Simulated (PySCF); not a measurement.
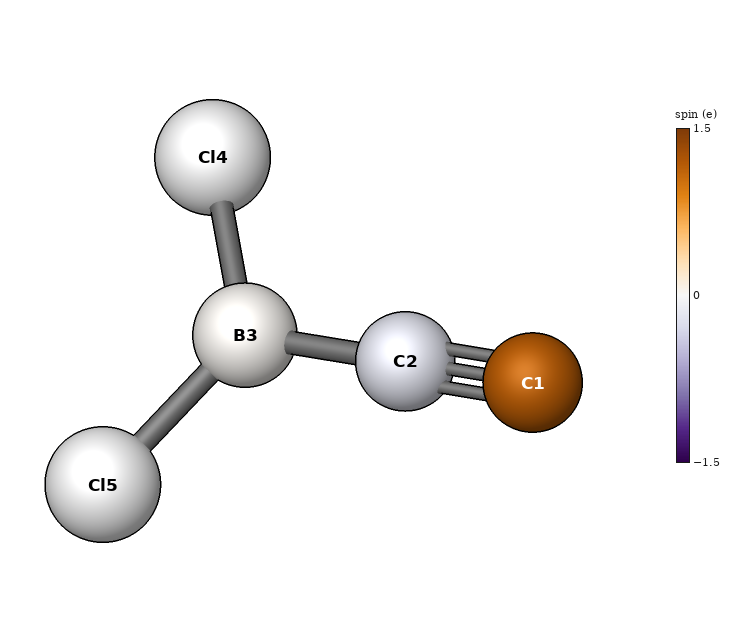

Atoms are coloured by their Mulliken spin populations. State: neutral, doublet. The computed structure is the end point of a GFN2-xTB optimisation. No frequency run is at hand to confirm it as a minimum. Method: UKS B3LYP, pcH-1 on B C Cl, non-relativistic (PySCF 2.14.0).

> Which atom carries the largest spin population?

C1 (1.17 e).

> Which atom has the lowest spin population?

C2 (−0.18 e); a negative value comes from spin polarisation.

Give the Mulliken spin populations atom by atom.

| atom | value (e) |
| --- | --- |
| C1 | 1.17 |
| C2 | −0.18 |
| B3 | 0.03 |
| Cl4 | 0.00 |
| Cl5 | 0.00 |

Mulliken values depend strongly on the basis set. The geometry is semi-empirical. Around B such bond lengths and angles can be off by a tenth of an ångström or more and by several degrees, and values that hang on the shape move with them.

The PySCF run behind this (5 atoms in its input) took 21 s on one thread (processor not recorded).
